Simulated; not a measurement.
## Ti2COS MXene bilayer, like faces together: dipole of the cell against applied field, fitted and tested on a withheld row

System: Ti2COS MXene bilayer, like faces together, 2 S, 4 Ti, 2 C and 2 O in the cell. Cell as run: a = 3.048, b = 3.048, c = 30.178 Å, angles 90.0, 90.0, 120.0°, 10 atoms. From the study “Ti2COS MXene bilayer (like faces together) in a perpendicular field”.

Method: plane-wave DFT, PBEsol-D3(BJ), built-in PAW; response to a field along the normal, atoms held. The program's warnings: xc potential rough in thin density. There is no gap over 0.03 eV, with or without the field. The first relaxation ran with spin and lost its moment, and the later runs have none; other magnetic states were not tried.

Computed values, one withheld:

```csv
applied field (V/Å),dipole of the cell (e·Å)
-0.3,-0.1896
-0.1,?
0,-0.0007
0.1,0.0623
0.5,0.3143
```

Q: What dipole of the cell should the row at applied field = -0.1 V/Å hold? Fit a suitable law to the other rows.

**Law.** In a weak field the induced dipole is proportional to the field, so the points should lie on a straight line whose intercept is the permanent dipole. In symbols, p = c0 + c1 F, with dipole of the cell in e·Å.

**Fit.** Least squares on 4 rows: the means are 0.075 for F and 0.046575 for the value; the sums about the means are Sxx = 0.3275 and Sxy = 0.206287. So c1 = Sxy/Sxx = 0.629885 and c0 = 0.046575 − c1 × 0.075 = -6.6641e-4.

```csv
applied field (V/Å),computed,fit,computed − fit
-0.3,-0.1896,-0.18963,0.00003
0,-0.0007,-0.00067,-0.00003
0.1,0.0623,0.06232,-0.00002
0.5,0.3143,0.31428,0.00002
```

The slope, 0.63 e Å²/V, is the response of the cell; times 14.40 eV Å it is a polarisability volume α of 9.07 Å³. Over the cell's area of 8.044 Å², 4πα/A = 14.2 Å, which in a slab model is d (1 − 1/ε).

**Prediction.** At applied field = -0.1 V/Å the law predicts -0.06365 e·Å. The computed value is -0.0636 e·Å, within one unit of its last digit of the prediction. The row lies between fitted rows, so this is an interpolation. The miss is of the size of the rounding of the printed values.

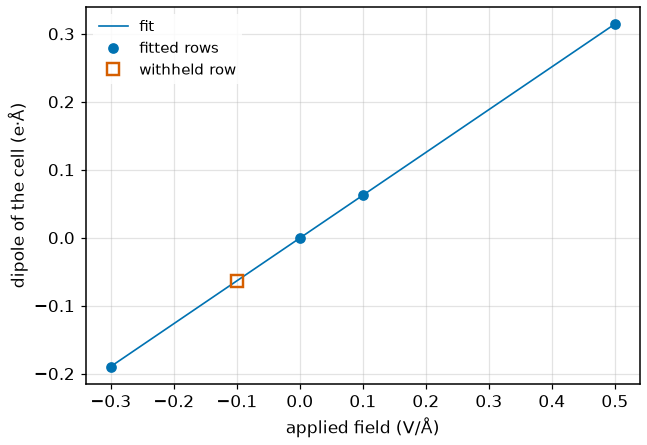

The rows, the fitted law and the withheld row.

Measured cost of this study's runs, whether or not they are used above (PBEsol-D3(BJ), Ti2CSO, 10 atoms, k-mesh 18×18×1, cutoff 420 eV), all on 4 threads of AMD EPYC 9R14 (Zen 4), shared host:

| run | runs | wall time |
| --- | --- | --- |
| SCF, bands and DOS | 2 | 32 to 35 s each |
| SCF and bands | 3 | 16 s each |

[Logs are printed without paths, hosts, clocks, repeated set-up lines and the standing remarks that a program may print on its own settings, such as how far it seeks lower states.]

[Hosts, paths, dates, database ids (printed as entryN), source tags and the programs' standing remarks are cut or masked in the printed files.]

[Maps of the electrostatic potential energy from the program leave out the sawtooth potential of an applied field or a dipole correction, so their vacuum need not be flat; planar profiles and work functions include it.]
